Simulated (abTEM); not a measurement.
# AgO seen along [110] in a scanning transmission electron microscope

AgO in the cubic space group F4̄3m, a = 5.045 Å. Multislice simulation (abTEM) with 200 keV electrons focused to a probe of 21 mrad half-angle, through 28 Å of crystal along [110], averaged over 2 snapshots of vibrating atoms. The potential is that of free atoms plus the change by bonding from a PBE density from GPAW (a 550 eV cutoff and 6 × 6 × 6 k-points). The annular bright-field detector collects from 10 to 21 mrad. Columns that are equal by symmetry are averaged. Symbols in the lower left quarter mark the atom columns.

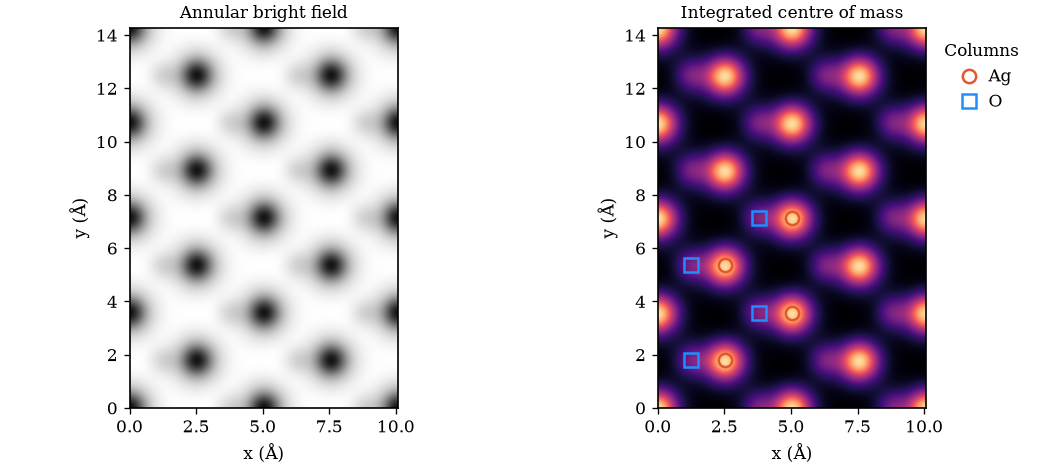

In the annular bright field atoms are dark: the Ag column lies about 49 % under the open gap and O about 10 %. The integrated centre-of-mass signal is built from the deflection of the beam and is bright on the atoms; here the Ag column is the brightest and O the faintest of the columns.

The run says nothing on whether this crystal structure is the stable one.

Measured cost: 47 s on 1 thread of Arm Neoverse V1, shared host (abTEM, STEM image, AgO).
